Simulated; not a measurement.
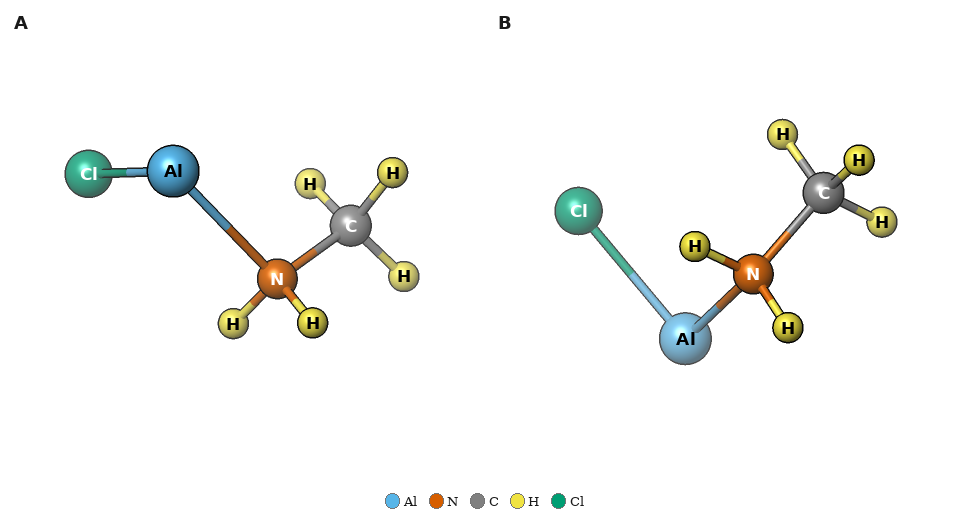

Atoms fade into the background with distance from the viewer. Computed geometry: PBE0-D4/def2-TZVP optimisation.

Q: How are A and B related: the same structure turned, mirror images, conformers, diastereomers or constitutional isomers?

A: They are mirror images that no rotation superimposes: the geometry of CH5AlClN is chiral (C1). Their energies are equal.

Cost: the PBE0-D4/def2-TZVP run behind this (9 atoms in its input) needed 2 min on 4 threads of Intel Xeon at 2.5 GHz. The host was shared, and the program was a development build.
